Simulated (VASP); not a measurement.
# How biaxial strain in the (001) plane changes CdTe (F-43m), part 2 of 2

Strain engineering needs slopes: what does biaxial strain in the (001) plane do to the lattice and the band edges of CdTe?

VASP 6.6.1, plane waves and PAW; the level of theory is named at each step.

So far. Step 5 (Band edges, r2SCAN with spin-orbit coupling): The run ends at a pressure of 3.69 GPa.

## Step 6: All members

Runs beyond LDA use the data sets made with LDA; this shifts their levels slightly, and their total energies have another zero (at TB-mBJ, which has no energy functional, they mean nothing).

The other members went through these steps as far as the tables show, with the same cutoff and, step by step, the same mesh; 39 runs are not shown. The session took 7.6 core hours (wall time by ranks) on a shared machine.

```csv
in-plane strain (%),strain along the normal (%),"in-plane stress, tension positive (GPa)",energy above the unstrained row (meV/atom),"gap on the mesh, LDA (eV)"
-2.000,2.718,-0.922,4.072,0.620
-1.500,2.045,-0.683,2.321,0.628
-1.000,1.369,-0.450,1.086,0.634
-0.500,0.690,-0.223,0.299,0.640
0,0.000,-0.003,0.000,0.644
0.500,-0.695,0.210,0.155,0.608
1.000,-1.384,0.422,0.724,0.573
1.500,-2.088,0.625,1.749,0.538
2.000,-2.798,0.821,3.172,0.505
```

Slopes at zero strain, from cubics through all rows: strain ratio -1.378, stress over strain 44 GPa. For a cubic crystal strained in (001) the ratio is −2C₁₂/C₁₁.

Band edges at TB-mBJ with spin-orbit coupling, counted from the valence-band top at Γ, spin-orbit pairs averaged, with one row partly withheld:

```csv
in-plane strain (%),gap (eV),conduction band at Γ (eV),Δ or X valley along z (eV),Δ or X valley along x (eV),L valley along [111] (eV),L valley along [-111] (eV),second valence level below the top (eV),third valence level below the top (eV)
-2.000,1.613,1.613,3.034,2.771,2.326,2.326,0.105,0.890
-1.500,1.621,1.621,3.019,2.815,2.349,2.349,0.079,0.870
-1.000,1.629,1.629,3.000,2.859,2.368,2.368,0.052,0.853
-0.500,1.635,1.635,2.973,2.902,2.383,2.383,0.026,0.837
0,1.640,1.640,2.945,2.945,2.396,2.396,0.000,0.823
0.500,1.618,1.618,2.888,2.962,2.380,2.380,0.025,0.835
1.000,1.595,1.595,2.831,2.980,2.362,2.362,0.050,0.848
1.500,?,?,2.771,2.997,2.342,2.342,0.074,0.862
2.000,1.550,1.550,2.709,3.016,2.320,2.320,0.097,0.876
```

Conduction masses, in electron masses:

```csv
in-plane strain (%),"conduction mass at Γ, along the axis","conduction mass at Γ, across it"
-2.000,0.137,0.140
-1.500,0.137,0.139
-1.000,0.138,0.140
-0.500,0.138,0.139
0,0.139,0.139
0.500,0.138,0.138
1.000,0.139,0.137
1.500,0.139,0.136
2.000,0.139,0.136
```

Band edges at r2SCAN with spin-orbit coupling, counted from the valence-band top at Γ, spin-orbit pairs averaged:

```csv
in-plane strain (%),gap (eV),conduction band at Γ (eV),Δ or X valley along z (eV),Δ or X valley along x (eV),L valley along [111] (eV),L valley along [-111] (eV),second valence level below the top (eV),third valence level below the top (eV)
-2.000,1.071,1.071,2.603,2.373,1.924,1.924,0.113,0.911
-1.500,1.079,1.079,2.587,2.416,1.947,1.947,0.084,0.889
-1.000,1.085,1.085,2.571,2.458,1.966,1.966,0.056,0.871
-0.500,1.090,1.090,2.557,2.499,1.981,1.981,0.028,0.854
0,1.094,1.094,2.539,2.539,1.994,1.994,0.000,0.839
0.500,1.070,1.070,2.492,2.554,1.975,1.975,0.027,0.852
1.000,1.046,1.046,2.437,2.565,1.955,1.955,0.054,0.867
1.500,1.021,1.021,2.379,2.577,1.932,1.932,0.080,0.882
2.000,0.996,0.997,2.318,2.589,1.907,1.907,0.105,0.897
```

Conduction masses, in electron masses:

```csv
in-plane strain (%),"conduction mass at Γ, along the axis","conduction mass at Γ, across it"
-2.000,0.093,0.091
-1.500,0.093,0.091
-1.000,0.092,0.091
-0.500,0.092,0.091
0,0.091,0.091
0.500,0.090,0.090
1.000,0.089,0.090
1.500,0.088,0.089
2.000,0.087,0.089
```

## Step 7: Working out the slope

The quantity to fit is the conduction level at Γ above the mean of the three top valence levels at TB-mBJ with spin-orbit coupling: 1.944, 1.938, 1.930, 1.922, 1.914, 1.905, 1.895, 1.875 eV in the rows shown.

Fitting a parabola to the 8 known rows (e: strain in %) gives E = − 0.001008 e² − 0.01738 e + 1.914 in eV; the residuals are 2.5e-4 eV r.m.s.

At e = 1.5 this predicts 1.8853 eV.

## Step 8: Prediction against calculation

The calculation gives 1.8849 eV, so the prediction is 0.0004 eV too high.

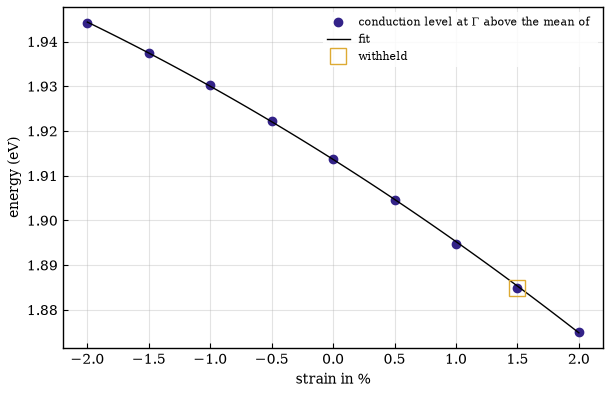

The rows, the fit and the withheld row.

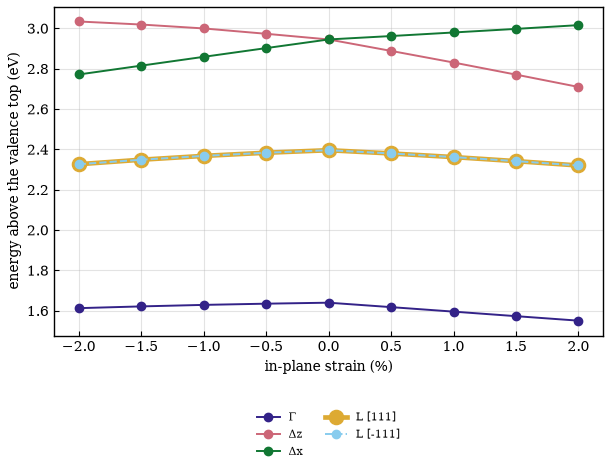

Conduction valleys at TB-mBJ with spin-orbit coupling.

## Step 9: Summary of results

| Property | Result |
| --- | --- |
| ratio of normal to in-plane strain | -1.378 |
| biaxial modulus | 44 GPa |
| gap of the unstrained cell, TB-mBJ with spin-orbit coupling | 1.64 eV |
| gap of the unstrained cell, r2SCAN with spin-orbit coupling | 1.09 eV |
| slope at zero strain of the conduction level at Γ above the mean of the three top valence levels, TB-mBJ with spin-orbit coupling | -17 meV per % |
| error of the predicted row | 0.4 meV |

As a check, the curvature of the energy gives 44 GPa for the same modulus (energy per volume = M × strain²), 1 % from the slope of the stress. At TB-mBJ with spin-orbit coupling the lowest conduction valley is Γ throughout, and the gap runs between 1.55 and 1.64 eV. At r2SCAN with spin-orbit coupling the lowest conduction valley is Γ throughout, and the gap runs between 1.00 and 1.09 eV. Hole masses are left out throughout, since the top bands are degenerate or cross in many series; of conduction masses, those of the Γ, L and (for Si and Ge under (001) strain) Δ valleys are kept where they change by under an eighth between rows. TB-mBJ is a potential fitted for gaps; it has no energy functional, so its total energies and forces mean nothing, and its bands tend to come out too narrow. r2SCAN opens gaps somewhat over GGA but leaves them below measured values as a rule. Δ or X levels are the lowest on their line, refined by a parabola unless they lie at X; the gap is read from all points sampled and can differ from the lowest valley by some meV, or by tens of meV where strain moves the valence top off Γ. Temperature, zero-point motion and excitons are left out.

Measured cost of this study's runs, whether or not they are used above (VASP, CdTe, 2 atoms, cutoff 450 eV), on shared hosts:

| run | level | k-mesh | hardware | runs | wall time |
| --- | --- | --- | --- | --- | --- |
| cell relaxation | LDA | 8×8×8 | 8 MPI ranks of AMD EPYC 7R43 (Zen 3) | 2 | 5.6 to 8 s each |
| relaxation of atoms | LDA | 8×8×8 | 2 MPI ranks of AMD EPYC 7R43 (Zen 3) | 21 | 11 to 19 s each |
| SCF and bands | TB-mBJ, spin-orbit | 7×7×7 | 2 MPI ranks of AMD EPYC 7R43 (Zen 3) | 9 | 3.8 to 13 min each |
| SCF and bands | r2SCAN, spin-orbit | 7×7×7 | 2 MPI ranks of AMD EPYC 7R43 (Zen 3) | 9 | 9.5 to 17 min each |

[Lines on the potential files, build, host, timing and source positions are cut from VASP's logs without a mark.]

[Logs are printed without paths, hosts, clocks, repeated set-up lines and the standing remarks that a program may print on its own settings, such as how far it seeks lower states.]

[Hosts, paths, dates, database ids (printed as entryN), source tags and the programs' standing remarks are cut or masked in the printed files.]

[In band tables of VASP the shares of atoms and orbitals are scaled to a sum of 1 inside the atoms' spheres.]
